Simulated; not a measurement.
## BHO$_{2}$: geometry relaxation

System: BHO$_{2}$.
Method: BLYP/def2-TZVP, RKS.

Figures and captions count atoms from 1; the log counts them from 0 in places.

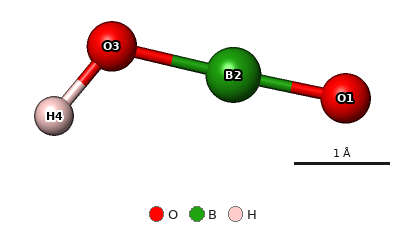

The structure as given in the input (ball-and-stick view, seen on its broad side; atoms are numbered from 1 in the order of the input). Bond lengths as drawn: B–O 1.21 to 1.32 Å and H–O 0.96 Å.

### The input
```yaml
crystal:
  periodic: [false, false, false]
  atoms:
    - {symbol: O, position_ang: [-1.541801, 0.568763, 0.406034]}
    - {symbol: B, position_ang: [-0.423900, 0.132000, 0.248600]}
    - {symbol: O, position_ang: [0.816700, -0.302000, 0.108600]}
    - {symbol: H, position_ang: [1.162300, -0.353500, -0.785700]}
basis:
  gaussian:
    orbitals: def2-TZVP
relax: {}
hamiltonian:
  xc: {name: BLYP}
```

Hardware: 1 thread of Intel Xeon @ 2.90GHz (Ice Lake), 192 GiB of memory available, shared host.

Run as:
```bash
dft run molecule.yaml --threads 1 --pin off --max-ram 2610MiB --events-out events.jsonl --progress --plain --runs-dir runs
```

### Log
```
The last accepted step is kept in runs//last_step.txt (removed where the run ends without a failure and the disk answers)
Functional definition: BLYP
  name "BLYP"
  parameter beta = 0.0042
  parameter a = 0.04918
  parameter b = 0.132
  parameter c = 0.2533
  parameter d = 0.349
  exchange = b88_x(beta = beta)
  correlation = lyp_c(a = a, b = b, c = c, d = d)
515 factors; their error is unknown
mean field evaluation 1: about -4778.8656 eV, gradient 8.6e1 eV
mean field evaluation 2: about -4715.8508 eV, gradient 1.8e2 eV
mean field evaluation 4: about -4789.8732 eV, gradient 1.6e1 eV
mean field evaluation 8: about -4790.2702 eV, gradient 4.5e-2 eV
mean field evaluation 16: about -4790.2665 eV, gradient 6.2e-5 eV
mean field -4790.26650934 eV, -176.0390472590 hartree, gradient 6.2e-5 eV, S^2 0.000000; 0 other end points of the search recorded, 0 dependent functions left out
the calculation of the forces begins
reference -4790.26676603 eV, -176.0390566923 hartree; 11, 11 occupied and 88, 88 virtual orbitals, 515 factors
relax step   1: F+E_penalty+E_count = -4790.26650934 eV  Δ(F+E_penalty+E_count) = +0.000e0 eV  max|allowed force component| = 1.076e0 eV/Å  Δτ_max = 0.0000 Å  (27 SCF iters, accepted)
these checks for a lower state are left out or cut short: starts, cluster_reference, orbital_swaps, neighbouring_geometries, increment
515 factors; their error is unknown
mean field -4790.28215681 eV, -176.0396222927 hartree, gradient 1.9e-5 eV, S^2 0.000000; 0 other end points of the search recorded, 0 dependent functions left out
the calculation of the forces begins
reference -4790.28241425 eV, -176.0396317538 hartree; 11, 11 occupied and 88, 88 virtual orbitals, 515 factors
relax step   2: F+E_penalty+E_count = -4790.28215681 eV  Δ(F+E_penalty+E_count) = -1.565e-2 eV  max|allowed force component| = 1.978e-1 eV/Å  Δτ_max = 0.0153 Å  (30 SCF iters, accepted)
these checks for a lower state are left out or cut short: starts, cluster_reference, orbital_swaps, neighbouring_geometries, increment
515 factors; their error is unknown
mean field -4790.28439798 eV, -176.0397046544 hartree, gradient 1.9e-5 eV, S^2 0.000000; 0 other end points of the search recorded, 0 dependent functions left out
the calculation of the forces begins
reference -4790.28465578 eV, -176.0397141285 hartree; 11, 11 occupied and 88, 88 virtual orbitals, 515 factors
relax step   3: F+E_penalty+E_count = -4790.28439798 eV  Δ(F+E_penalty+E_count) = -2.241e-3 eV  max|allowed force component| = 1.227e-1 eV/Å  Δτ_max = 0.0069 Å  (31 SCF iters, accepted)
these checks for a lower state are left out or cut short: starts, cluster_reference, orbital_swaps, neighbouring_geometries, increment
515 factors; their error is unknown
mean field evaluation 32: about -4790.2892 eV, gradient 6.8e-3 eV
mean field -4790.28569491 eV, -176.0397523158 hartree, gradient 1.9e-5 eV, S^2 0.000000; 0 other end points of the search recorded, 0 dependent functions left out
the calculation of the forces begins
reference -4790.28595284 eV, -176.0397617943 hartree; 11, 11 occupied and 88, 88 virtual orbitals, 515 factors
relax step   4: F+E_penalty+E_count = -4790.28569491 eV  Δ(F+E_penalty+E_count) = -1.297e-3 eV  max|allowed force component| = 2.136e-2 eV/Å  Δτ_max = 0.0141 Å  (30 SCF iters, accepted)
these checks for a lower state are left out or cut short: starts, cluster_reference, orbital_swaps, neighbouring_geometries, increment
515 factors; their error is unknown
mean field -4790.28575942 eV, -176.0397546864 hartree, gradient 1.9e-5 eV, S^2 0.000000; 0 other end points of the search recorded, 0 dependent functions left out
the calculation of the forces begins
reference -4790.28601735 eV, -176.0397641650 hartree; 11, 11 occupied and 88, 88 virtual orbitals, 515 factors
relax step   5: F+E_penalty+E_count = -4790.28575942 eV  Δ(F+E_penalty+E_count) = -6.451e-5 eV  max|allowed force component| = 1.076e-2 eV/Å  Δτ_max = 0.0026 Å  (32 SCF iters, accepted)
these checks for a lower state are left out or cut short: starts, cluster_reference, orbital_swaps, neighbouring_geometries, increment
515 factors; their error is unknown
mean field -4790.28576155 eV, -176.0397547645 hartree, gradient 1.5e-5 eV, S^2 0.000000; 0 other end points of the search recorded, 0 dependent functions left out
the calculation of the forces begins
reference -4790.28601948 eV, -176.0397642434 hartree; 11, 11 occupied and 88, 88 virtual orbitals, 515 factors
relax step   6: F+E_penalty+E_count = -4790.28576155 eV  Δ(F+E_penalty+E_count) = -2.126e-6 eV  max|allowed force component| = 2.906e-3 eV/Å  Δτ_max = 0.0006 Å  (22 SCF iters, accepted)
515 factors; their error is unknown
mean field evaluation 64: about -4790.2858 eV, gradient 3.9e-4 eV
```

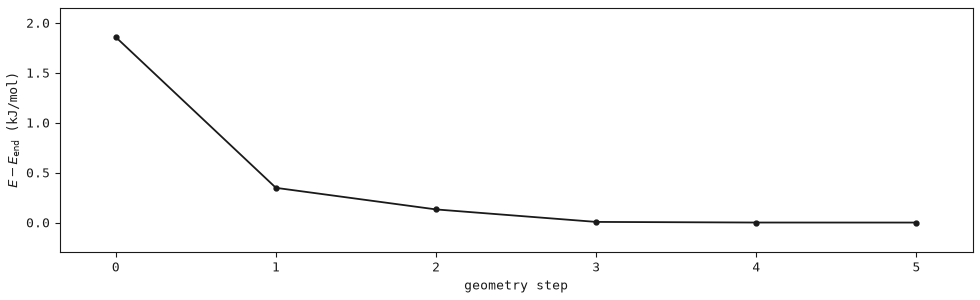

Progress of the relaxation, step by step (the first geometry is step 0 here and step 1 in the log).

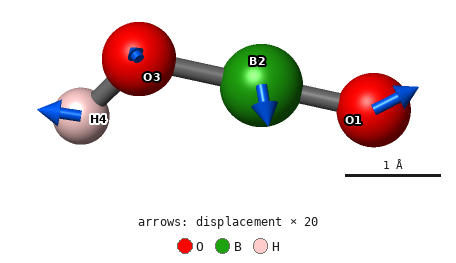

The starting structure with the displacements as blue arrows, magnified 20 times (ball-and-stick view, seen at a tilt). The two geometries are laid on each other by the best rigid fit. The largest move after the best rigid fit is that of O1, 0.027 Å. Largest moves by element: O 0.027 Å, H 0.024 Å, B 0.023 Å. Distances before and after: B2–O3 1.322 → 1.335 Å, O1–B2 1.210 → 1.224 Å, O3–H4 0.960 → 0.972 Å. After 5 geometry steps the energy has fallen by 1.86 kJ/mol. The largest force component goes from 1.1 to 0.0029 eV/Å. (Atoms are counted from 1 in the order of the input.)

```
mean field -4790.28576155 eV, -176.0397547645 hartree, gradient 1.5e-5 eV, S^2 0.000000; 1 other end points of the search recorded, 0 dependent functions left out
the calculation of the forces begins
reference -4790.28601948 eV, -176.0397642434 hartree; 11, 11 occupied and 88, 88 virtual orbitals, 515 factors
Total energy: -4790.28601948 eV, -176.0397642434 hartree
Atom 0 at    -1.563093     0.566017     0.422349 Å, force     0.000911    -0.000309    -0.000108 eV/Å
Atom 1 at    -0.426726     0.151581     0.237030 Å, force    -0.002906     0.001019     0.000368 eV/Å
Atom 2 at     0.819535    -0.310169     0.108889 Å, force     0.002456    -0.000748    -0.001710 eV/Å
Atom 3 at     1.183583    -0.362166    -0.790734 Å, force    -0.000461     0.000038     0.001451 eV/Å
Dipole moment:     0.638972    -0.202999    -0.416658 e Å
```

### Trajectory as extended XYZ (Å, eV, eV/Å), 6 frames, from step=1 to step=6
```
4
Properties=species:S:1:pos:R:3:forces:R:3 step=1 energy=-4790.26651
O    -1.5418    0.5688    0.4060   -1.0763   0.3099   0.2173
B    -0.4239    0.1320    0.2486    0.4463   0.0052  -0.1708
O     0.8167   -0.3020    0.1086    0.3802  -0.2603   0.4757
H     1.1623   -0.3535   -0.7857    0.2498  -0.0549  -0.5222
4
Properties=species:S:1:pos:R:3:forces:R:3 step=2 energy=-4790.28216
O    -1.5557    0.5718    0.4118   -0.1978  -0.0116   0.0855
B    -0.4263    0.1361    0.2481    0.0078   0.1562  -0.1117
O     0.8212   -0.3050    0.1090    0.1270  -0.1278   0.1723
H     1.1741   -0.3576   -0.7914    0.0630  -0.0169  -0.1461
4
Properties=species:S:1:pos:R:3:forces:R:3 step=3 energy=-4790.28440
O    -1.5613    0.5714    0.4158    0.0296  -0.0731   0.0379
B    -0.4278    0.1410    0.2458   -0.0133   0.1227  -0.0857
O     0.8225   -0.3071    0.1093   -0.0002  -0.0498   0.0337
H     1.1798   -0.3600   -0.7933   -0.0161   0.0002   0.0141
4
Properties=species:S:1:pos:R:3:forces:R:3 step=4 energy=-4790.28569
O    -1.5621    0.5657    0.4214   -0.0212   0.0081  -0.0026
B    -0.4260    0.1513    0.2363    0.0149  -0.0073   0.0214
O     0.8207   -0.3108    0.1106   -0.0102   0.0057  -0.0211
H     1.1806   -0.3610   -0.7908    0.0166  -0.0065   0.0023
4
Properties=species:S:1:pos:R:3:forces:R:3 step=5 energy=-4790.28576
O    -1.5630    0.5660    0.4220   -0.0053   0.0018   0.0018
B    -0.4266    0.1515    0.2373    0.0108  -0.0038  -0.0016
O     0.8199   -0.3103    0.1091   -0.0075   0.0029  -0.0003
H     1.1830   -0.3619   -0.7908    0.0020  -0.0008   0.0002
4
Properties=species:S:1:pos:R:3:forces:R:3 step=6 energy=-4790.28576
O    -1.5631    0.5660    0.4223    0.0009  -0.0003  -0.0001
B    -0.4267    0.1516    0.2370   -0.0029   0.0010   0.0004
O     0.8195   -0.3102    0.1089    0.0025  -0.0007  -0.0017
H     1.1836   -0.3622   -0.7907   -0.0005   0.0000   0.0015
```

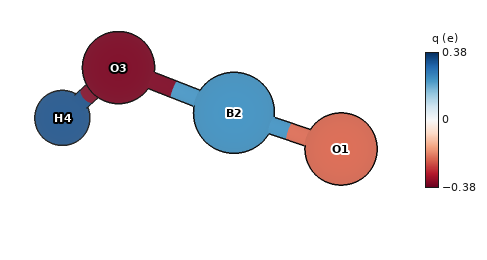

Mulliken charges, as the colour of each atom (ball-and-stick view, seen at a tilt; atoms are numbered from 1 in the order of the input). By element: O −0.36 to −0.21, B +0.22 and H +0.34 e.

### Results in brief

```json
{"quantity": "outcome", "value": "converged"}
{"quantity": "total energy", "value": "−176.039764 hartree"}
{"quantity": "basis functions", "value": "99"}
{"quantity": "largest force", "value": "0.003 eV/Å"}
{"quantity": "SCF solution under orbital rotations", "value": "stable"}
{"quantity": "dipole moment", "value": "3.79 D"}
{"quantity": "wall time", "value": "9.9 s"}
{"quantity": "peak memory", "value": "0.13 GiB"}
```
